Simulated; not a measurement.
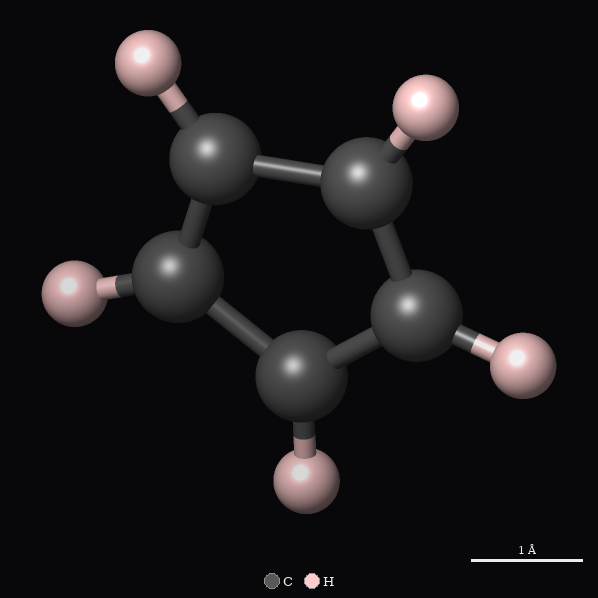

The structure as it stands in the input.

The calculation was set up as follows.

```yaml
crystal:
  periodic: [false, false, false]
  atoms:
    - {symbol: C, position_ang: [0.191753, 0.465834, -1.067232]}
    - {symbol: C, position_ang: [0.228203, -0.931470, -0.746247]}
    - {symbol: C, position_ang: [-0.045011, -1.046600, 0.580990]}
    - {symbol: C, position_ang: [-0.261653, 0.304775, 1.124634]}
    - {symbol: C, position_ang: [-0.113522, 1.206508, 0.109233]}
    - {symbol: H, position_ang: [0.368481, 0.887958, -2.048354]}
    - {symbol: H, position_ang: [0.435601, -1.731402, -1.440888]}
    - {symbol: H, position_ang: [-0.098829, -1.960226, 1.156609]}
    - {symbol: H, position_ang: [-0.497326, 0.524819, 2.156936]}
    - {symbol: H, position_ang: [-0.207688, 2.279795, 0.174308]}
basis:
  gaussian: {orbitals: def2-SVP}
magnetization: {spin_polarized: true, initial_magnetization: 1}
hamiltonian: {xc: {name: revPBE}, dispersion: d4}
md: {timestep: 0.5 fs, n_steps: 50, ensemble: nve, temperature: 1500, initial_velocities: maxwell_boltzmann, seed: 217}
```

It was started with:

```sh
dft run in.yaml --threads 2 --pin off --events-out ev --progress --plain --max-ram 22528MiB --backend cpu
```

Result (its end):

```
mean field -5258.18795339 eV, -193.2348431594 hartree, gradient 3.0e-5 eV, S^2 0.766273; 4 other end points of the search recorded, 0 dependent functions left out
the calculation of the forces begins
reference -5258.18798967 eV, -193.2348444925 hartree; 18, 17 occupied and 77, 78 virtual orbitals, 1080 factors
md step    50: t =    25.00 fs  T =   509.1 K  F+E_penalty+E_count = -5258.92840795 eV  E_kin = 0.526489 eV  conserved = -5258.40191939 eV  (84 SCF iters, 3 dispersion substeps)
Total energy: -5258.92844422 eV, -193.2620556954 hartree
Atom 0 at     0.274896     0.473492    -1.134281 Å, force    -1.642606    -1.232827    -0.011343 eV/Å
Atom 1 at     0.166805    -0.936397    -0.809932 Å, force     2.302830    -0.648263    -0.258565 eV/Å
Atom 2 at    -0.040822    -0.979246     0.621987 Å, force    -0.210105    -3.538793     0.020536 eV/Å
Atom 3 at    -0.287221     0.277728     1.134051 Å, force    -0.165240     1.586663     3.877025 eV/Å
Atom 4 at    -0.119245     1.167397     0.147461 Å, force     0.360858     0.770386    -1.568137 eV/Å
Atom 5 at     0.182626     0.998562    -2.126736 Å, force     0.597559    -0.603734     0.599595 eV/Å
Atom 6 at     0.639608    -1.970329    -1.220100 Å, force    -1.318408     2.606797    -0.043727 eV/Å
Atom 7 at    -0.082115    -1.958451     1.207824 Å, force     0.137004     1.018767    -0.595135 eV/Å
Atom 8 at    -0.385143     0.697143     2.204493 Å, force    -0.195462    -1.248253    -1.263963 eV/Å
Atom 9 at    -0.290907     2.187210     0.434683 Å, force     0.133570     1.289257    -0.756286 eV/Å
Dipole moment:     0.018551     0.039790     0.084442 e Å
```

The run converged.

The calculation behind this (10 atoms in its input) needed 2.1 min (wall time) on 2 threads of AMD EPYC 7R13. The host was shared, and the program was a development build.
